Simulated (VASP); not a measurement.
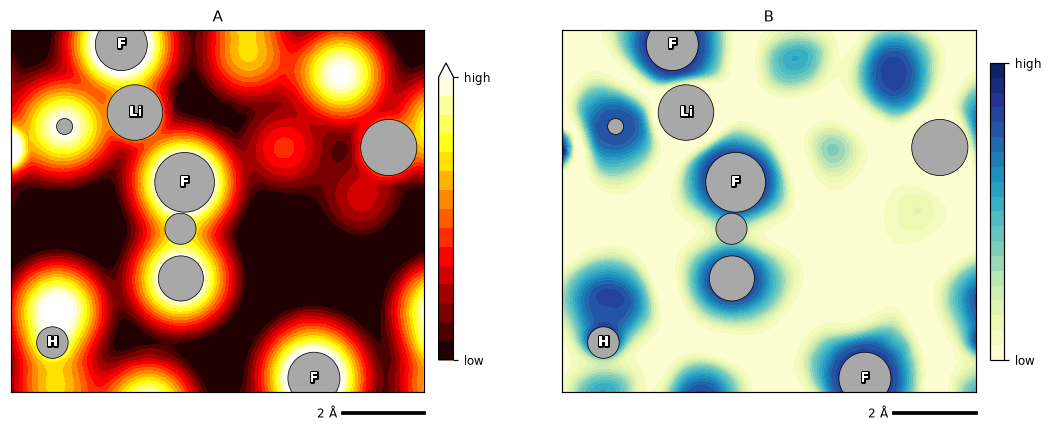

LiHF₂ (amorphous cell): 2 fields on the (111) plane of the calculation cell, with unlabelled colour scales. Grey discs cover the atomic cores.

Not relaxed (largest force 1.6 eV/Å); computed pressure about −3 GPa in this cell.

Method: VASP 6.6.1, VASP Kohn-Sham DFT of a periodic cell, PBE with D3(BJ), VASP PAW PBE potentials, recommended.

Match the panels to the quantities (electron localisation function and valence pseudo-density).

Panel A: valence pseudo-density. Panel B: electron localisation function. From the grid: Li–F (1.71 Å): the density is about 0.6 e/Å³ at the midpoint; the ELF peaks at about 0.85 in the valence shell of F, 0.6 Å from its nucleus, and falls to about 0 next to Li: an ionic contact with no shared pair.

The PBE+D3(BJ) single point behind this (20 atoms in its input) needed 32 s (wall time) on one MPI rank of Intel Xeon Platinum 8375C (Ice Lake). Launch command: `mpirun -np 1 vasp_gam > vasp.out`. The host was shared with other jobs, which can slow a run.
